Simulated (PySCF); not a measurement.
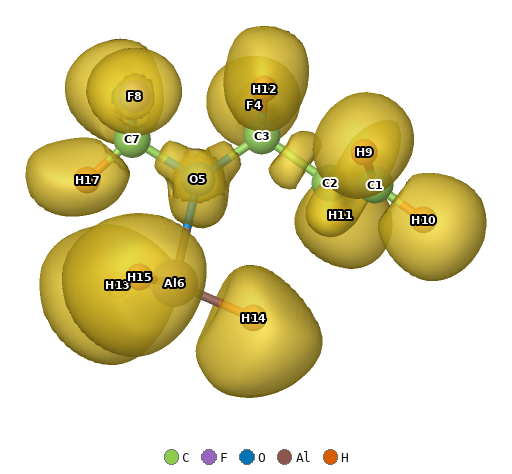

The picture shows: C4H9AlF2O. Isosurface of the electron localisation function at 0.75 (yellow), seen across its widest extent. Core shells and regions of very low density are left out.

Geometry: GFN2-xTB.

Theory: PBE0/pcSseg-1, SCF density, gas phase, non-relativistic (PySCF 2.14.0).

The calculation's input:

```
{"job": {"kind": "nmr", "xc": "PBE0", "basis": "pcSseg-1"}, "charge": 0, "multiplicity": 1}
C      2.577551    -0.526335     0.163310
C      1.701941     0.321383    -0.342430
C      0.535945     0.839996     0.436880
F      0.343132     2.174009     0.169709
O     -0.640475     0.170316     0.061572
Al    -1.181691    -1.072591    -1.302964
C     -1.758655     0.481764     0.821455
F     -1.577570     0.039991     2.093004
H      2.494816    -0.901125     1.170183
H      3.402086    -0.891656    -0.422397
H      1.770782     0.705611    -1.348985
H      0.688096     0.759266     1.525073
H     -2.295979    -0.138745    -1.929207
H      0.173066    -1.270056    -2.051786
H     -1.694366    -2.182846    -0.307903
H     -1.940168     1.563187     0.871109
H     -2.605510    -0.060140     0.383467
```

Run with:

```sh
OMP_NUM_THREADS=1 python probes_run.py task.json out
```

Where are the electrons localised?

The surface consists of two regions between bonded C–C atoms (shared pairs), nine regions around hydrogen nuclei, two regions on F in which the atom's valence shell and bonds are merged and one region on O in which the atom's valence shell and bonds are merged.

Values along some short contacts:
C–C (1.32 Å): the ELF peaks at about 0.90 between the atoms (a multiple bond). C–F (1.36 Å): the ELF peaks at about 0.85 between the atoms; a shared but strongly polarised pair.

Cost: the PBE0/pcSseg-1 NMR shielding run behind this (17 atoms in its input) took 80 s on one thread of Intel Xeon at 2.7 GHz, with a peak memory of 0.84 GiB. The host was shared with other jobs.
